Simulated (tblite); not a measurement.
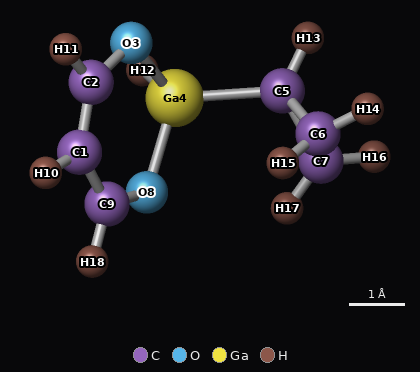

**Figure 1.** The starting structure (ball-and-stick view, seen at a tilt; atoms are numbered from 1 in the order of the input). Sticks mark near contacts. Bond lengths as drawn: C–C 1.30 to 1.53 Å, C–Ga 1.99 Å, C–H 1.09 to 1.11 Å, C–O 1.25 to 1.38 Å, Ga–H 1.63 Å and Ga–O 1.84 to 1.87 Å.

## C₆H₉GaO₂: geometry relaxation (part 1 of 2)

System: C₆H₉GaO₂.
Method: GFN2-xTB geometry optimisation, gas phase (tblite 0.8.0).

It belongs to a series of runs on one base structure; here: H on Ga replaced by cPr.

Input file
```
{"job": {"kind": "relax", "xc": "GFN2-xTB", "basis": "xTB"}, "charge": 0, "multiplicity": 1}
C      2.607700     0.216100    -0.245500
C      2.401600    -0.270800     0.944500
O      1.303000    -0.976700     1.377000
Ga    -0.033500    -1.209900     0.093600
C     -1.737200    -0.352700     0.648300
C     -1.769900     1.137600     0.518600
C     -2.510900     0.270500    -0.500500
O      0.603800    -0.389000    -1.423300
C      1.727200     0.148700    -1.369100
H      3.554600     0.747500    -0.384800
H      3.189600    -0.134700     1.713200
H     -0.218300    -2.813900    -0.151000
H     -2.294900    -0.796300     1.505100
H     -2.372700     1.650400     1.287300
H     -0.850400     1.645100     0.194200
H     -3.617900     0.268700    -0.429500
H     -2.045600     0.240600    -1.482000
H      2.055100     0.625000    -2.307700
```

The first line tells a small driver script what to run in tblite; the rest is the geometry in Å.

Command:
```bash
OMP_NUM_THREADS=1 python <driver script> task.json out
```

Log
```
step      E/eV     max force
  0    -727.23236    6.411
  1    -727.71929    3.049
  2    -727.87854    1.475
  3    -727.97145    1.297
  4    -728.01466    0.697
  5    -728.05531    0.738
  6    -728.09387    0.621
  7    -728.13528    0.605
  8    -728.15558    0.338
  9    -728.16755    0.204
 10    -728.17248    0.176
 11    -728.17617    0.169
 12    -728.17921    0.133
 13    -728.18205    0.120
 14    -728.18475    0.111
 15    -728.18673    0.100
 16    -728.18808    0.098
 17    -728.18928    0.086
 18    -728.19046    0.073
 19    -728.19136    0.063
 20    -728.19192    0.053
 21    -728.19238    0.057
 22    -728.19294    0.065
 23    -728.19354    0.067
 24    -728.19401    0.045
 25    -728.19435    0.040
 26    -728.19469    0.048
 27    -728.19509    0.064
 28    -728.19551    0.055
 29    -728.19591    0.055
 30    -728.19630    0.062
 31    -728.19669    0.049
 32    -728.19700    0.042
 33    -728.19721    0.035
 34    -728.19737    0.034
 35    -728.19753    0.042
 36    -728.19771    0.041
 37    -728.19785    0.029
 38    -728.19794    0.032
 39    -728.19803    0.030
 40    -728.19813    0.036
 41    -728.19825    0.036
 42    -728.19837    0.030
 43    -728.19848    0.028
 44    -728.19861    0.033
 45    -728.19876    0.045
 46    -728.19890    0.044
 47    -728.19901    0.025
 48    -728.19908    0.023
 49    -728.19914    0.023
 50    -728.19921    0.034
 51    -728.19930    0.035
 52    -728.19940    0.027
 53    -728.19951    0.029
 54    -728.19961    0.027
 55    -728.19971    0.035
 56    -728.19984    0.037
 57    -728.20000    0.032
 58    -728.20019    0.031
 59    -728.20038    0.037
 60    -728.20060    0.053
 61    -728.20088    0.060
 62    -728.20128    0.055
 63    -728.20179    0.055
 64    -728.20232    0.058
 65    -728.20277    0.047
 66    -728.20312    0.040
 67    -728.20341    0.042
 68    -728.20365    0.035
 69    -728.20387    0.046
 70    -728.20408    0.047
 71    -728.20430    0.039
 72    -728.20449    0.038
 73    -728.20465    0.032
 74    -728.20475    0.027
 75    -728.20486    0.028
 76    -728.20500    0.029
 77    -728.20527    0.038
 78    -728.20551    0.035
 79    -728.20566    0.022
 80    -728.20572    0.016
 81    -728.20576    0.016
 82    -728.20583    0.018
 83    -728.20592    0.019
 84    -728.20601    0.022
 85    -728.20610    0.027
 86    -728.20620    0.027
 87    -728.20635    0.028
 88    -728.20657    0.032
 89    -728.20680    0.035
 90    -728.20699    0.034
 91    -728.20718    0.037
 92    -728.20740    0.038
 93    -728.20770    0.046
 94    -728.20813    0.050
 95    -728.20855    0.043
 96    -728.20880    0.028
 97    -728.20893    0.026
 98    -728.20904    0.024
 99    -728.20919    0.033
100    -728.20939    0.044
101    -728.20959    0.047
102    -728.20976    0.033
103    -728.20988    0.026
104    -728.21001    0.025
105    -728.21014    0.036
106    -728.21027    0.045
107    -728.21042    0.041
108    -728.21057    0.031
109    -728.21071    0.018
110    -728.21079    0.025
111    -728.21085    0.036
112    -728.21091    0.027
113    -728.21104    0.024
114    -728.21115    0.027
115    -728.21131    0.029
116    -728.21140    0.022
117    -728.21146    0.017
118    -728.21152    0.019
119    -728.21161    0.022
120    -728.21171    0.029
121    -728.21182    0.027
122    -728.21190    0.020
123    -728.21195    0.013
124    -728.21198    0.011
125    -728.21201    0.014
126    -728.21202    0.012
127    -728.21204    0.007
```

Trajectory as extended XYZ (Å, eV, eV/Å), 12 of the 128 frames kept, from step=0 to step=127
```
18
Properties=species:S:1:pos:R:3:forces:R:3 step=0 energy=-727.23236
C     2.6077    0.2161   -0.2455    0.7530   1.7630  -4.0350
C     2.4016   -0.2708    0.9445   -2.8810  -3.1450   4.7860
O     1.3030   -0.9767    1.3770    3.2300   2.0450  -1.3710
Ga   -0.0335   -1.2099    0.0936   -1.5490  -2.0380   0.9240
C    -1.7372   -0.3527    0.6483   -0.0050  -0.4380   0.2450
C    -1.7699    1.1376    0.5186   -0.8020  -0.0040   0.0470
C    -2.5109    0.2705   -0.5005   -0.1690   0.7220   1.2880
O     0.6038   -0.3890   -1.4233    0.4560   0.2130  -0.1960
C     1.7272    0.1487   -1.3691    0.7200   0.2760   0.2430
H     3.5546    0.7475   -0.3848   -0.3740  -0.1380  -0.2210
H     3.1896   -0.1347    1.7132   -0.5280  -0.1580  -0.1630
H    -0.2183   -2.8139   -0.1510    0.4030   0.4740  -0.1060
H    -2.2949   -0.7963    1.5051    0.0900   0.4580  -0.7790
H    -2.3727    1.6504    1.2873    0.4420   0.0270  -0.6890
H    -0.8504    1.6451    0.1942   -0.4890   0.0010   0.1660
H    -3.6179    0.2687   -0.4295    0.9280   0.0230  -0.3270
H    -2.0456    0.2406   -1.4820   -0.4160  -0.1310   0.0700
H     2.0551    0.6250   -2.3077    0.1900   0.0520   0.1160
18
Properties=species:S:1:pos:R:3:forces:R:3 step=12 energy=-728.17921
C     2.6820    0.2707   -0.2931    0.0150   0.0070  -0.0610
C     2.4058   -0.2913    0.9433    0.0100  -0.0450   0.0420
O     1.3815   -0.9636    1.2488    0.0350  -0.0560   0.0050
Ga   -0.1666   -1.4144    0.1440   -0.1170   0.0340   0.0040
C    -1.7864   -0.3502    0.6867   -0.0060  -0.0310  -0.0340
C    -1.8018    1.1532    0.5388    0.0420  -0.0580   0.0750
C    -2.5299    0.3153   -0.4515   -0.0270  -0.0370   0.0060
O     0.6788   -0.4266   -1.3506   -0.0030  -0.0700   0.0380
C     1.7955    0.1619   -1.3540   -0.0330  -0.0180  -0.0480
H     3.6051    0.8013   -0.4426    0.0400   0.0490   0.0390
H     3.1426   -0.1499    1.7439    0.0510   0.0180   0.0620
H    -0.0766   -2.9347   -0.1895    0.0720   0.1050   0.0380
H    -2.4301   -0.7312    1.4781    0.0090   0.0440  -0.0420
H    -2.3753    1.7276    1.2522   -0.0330   0.0000   0.0100
H    -0.9021    1.6625    0.2111    0.0280  -0.0530  -0.0190
H    -3.6091    0.2986   -0.4331   -0.0600   0.0700  -0.0160
H    -2.1022    0.2373   -1.4436   -0.0360   0.0100  -0.0290
H     2.0801    0.6397   -2.3005    0.0140   0.0280  -0.0710
18
Properties=species:S:1:pos:R:3:forces:R:3 step=23 energy=-728.19354
C     2.6921    0.2732   -0.2964   -0.0320  -0.0280   0.0520
C     2.4222   -0.3008    0.9406    0.0110   0.0320  -0.0360
O     1.4105   -0.9922    1.2433   -0.0070   0.0280  -0.0050
Ga   -0.1769   -1.4059    0.1533    0.0010   0.0360  -0.0140
C    -1.8201   -0.3610    0.6741   -0.0080  -0.0210  -0.0150
C    -1.8044    1.1418    0.5413    0.0160  -0.0080   0.0140
C    -2.5556    0.3283   -0.4541   -0.0090  -0.0010   0.0000
O     0.6977   -0.4545   -1.3450   -0.0410  -0.0240   0.0210
C     1.8059    0.1511   -1.3565   -0.0140   0.0150  -0.0190
H     3.6041    0.8277   -0.4338    0.0070   0.0050   0.0070
H     3.1554   -0.1444    1.7433    0.0380  -0.0080   0.0330
H    -0.0165   -2.9084   -0.1660    0.0010  -0.0470   0.0140
H    -2.4625   -0.7352    1.4684    0.0040  -0.0030  -0.0300
H    -2.3666    1.7270    1.2553   -0.0060  -0.0010   0.0110
H    -0.8914    1.6259    0.2136    0.0300   0.0010  -0.0170
H    -3.6356    0.3531   -0.4342   -0.0290   0.0010   0.0330
H    -2.1433    0.2472   -1.4523    0.0140   0.0180  -0.0220
H     2.0762    0.6334   -2.3066    0.0220   0.0050  -0.0250
18
Properties=species:S:1:pos:R:3:forces:R:3 step=35 energy=-728.19753
C     2.6857    0.2862   -0.2912    0.0020   0.0100  -0.0410
C     2.4229   -0.2899    0.9455    0.0050  -0.0020   0.0170
O     1.4031   -0.9650    1.2564    0.0010   0.0180  -0.0190
Ga   -0.1750   -1.4098    0.1471    0.0070  -0.0230   0.0080
C    -1.8297   -0.3758    0.6465   -0.0060   0.0060  -0.0140
C    -1.7939    1.1294    0.5414   -0.0030   0.0030  -0.0080
C    -2.5688    0.3432   -0.4593   -0.0040   0.0230  -0.0030
O     0.6973   -0.4594   -1.3421    0.0180  -0.0030  -0.0020
C     1.8037    0.1522   -1.3540   -0.0080  -0.0060  -0.0040
H     3.5991    0.8395   -0.4341   -0.0210  -0.0220   0.0130
H     3.1759   -0.1573    1.7369   -0.0230   0.0020   0.0090
H     0.0055   -2.9257   -0.1230    0.0060   0.0090   0.0090
H    -2.4746   -0.7573    1.4342    0.0050  -0.0080   0.0080
H    -2.3403    1.7145    1.2684    0.0200  -0.0110   0.0050
H    -0.8756    1.6012    0.2064   -0.0100   0.0000   0.0110
H    -3.6488    0.3795   -0.4121    0.0080  -0.0020  -0.0100
H    -2.1769    0.2829   -1.4679    0.0010  -0.0030   0.0180
H     2.0816    0.6179   -2.3109    0.0030   0.0090   0.0020
18
Properties=species:S:1:pos:R:3:forces:R:3 step=46 energy=-728.19890
C     2.6831    0.2827   -0.2956    0.0010   0.0130  -0.0220
C     2.4112   -0.2810    0.9449   -0.0020  -0.0070   0.0080
O     1.3843   -0.9453    1.2545   -0.0020   0.0000   0.0000
Ga   -0.1755   -1.4167    0.1392    0.0150  -0.0400  -0.0090
C    -1.8312   -0.3827    0.6322   -0.0010  -0.0030   0.0000
C    -1.7863    1.1237    0.5472    0.0020  -0.0010  -0.0020
C    -2.5713    0.3553   -0.4592    0.0050   0.0120  -0.0040
O     0.7052   -0.4760   -1.3564   -0.0050  -0.0020   0.0080
C     1.8050    0.1471   -1.3613   -0.0100  -0.0120  -0.0010
H     3.5971    0.8341   -0.4356    0.0020   0.0020   0.0050
H     3.1561   -0.1447    1.7429   -0.0080   0.0150  -0.0040
H     0.0255   -2.9381   -0.0915   -0.0050   0.0250  -0.0010
H    -2.4724   -0.7690    1.4203   -0.0090  -0.0090   0.0110
H    -2.3189    1.6996    1.2913   -0.0050   0.0010  -0.0120
H    -0.8688    1.5951    0.2101    0.0040  -0.0010   0.0150
H    -3.6511    0.3957   -0.4126    0.0080   0.0000   0.0090
H    -2.1799    0.3025   -1.4679   -0.0020   0.0110  -0.0040
H     2.0792    0.6239   -2.3140    0.0110  -0.0040   0.0030
18
Properties=species:S:1:pos:R:3:forces:R:3 step=58 energy=-728.20019
C     2.6755    0.2803   -0.3026   -0.0090   0.0040   0.0130
C     2.3913   -0.2616    0.9456    0.0060   0.0070  -0.0300
O     1.3680   -0.9326    1.2524    0.0110   0.0060   0.0140
Ga   -0.1746   -1.4323    0.1312   -0.0030   0.0120  -0.0160
C    -1.8301   -0.3924    0.6188   -0.0130  -0.0190   0.0050
C    -1.7727    1.1148    0.5625    0.0090  -0.0070   0.0120
C    -2.5617    0.3729   -0.4594    0.0000  -0.0050   0.0000
O     0.7095   -0.4982   -1.3693   -0.0230  -0.0190   0.0080
C     1.8062    0.1300   -1.3734   -0.0070  -0.0050   0.0000
H     3.5876    0.8344   -0.4397    0.0140   0.0190  -0.0020
H     3.1202   -0.0948    1.7526   -0.0060   0.0010  -0.0050
H     0.0415   -2.9523   -0.0767   -0.0100   0.0030  -0.0080
H    -2.4768   -0.7908    1.3967   -0.0150  -0.0030   0.0080
H    -2.3083    1.6848    1.3084    0.0080  -0.0020   0.0230
H    -0.8461    1.5806    0.2448    0.0050   0.0190  -0.0160
H    -3.6403    0.4219   -0.4044   -0.0130   0.0020  -0.0100
H    -2.1787    0.3377   -1.4714    0.0270  -0.0010  -0.0090
H     2.0807    0.6039   -2.3277    0.0190  -0.0130   0.0110
```

Timing: the GFN2-xTB geometry optimisation behind this (18 atoms in its input) needed 0.99 s on one thread of Arm Neoverse V1, with a peak memory of 0.18 GiB. The host was shared with other jobs, which can slow a run.
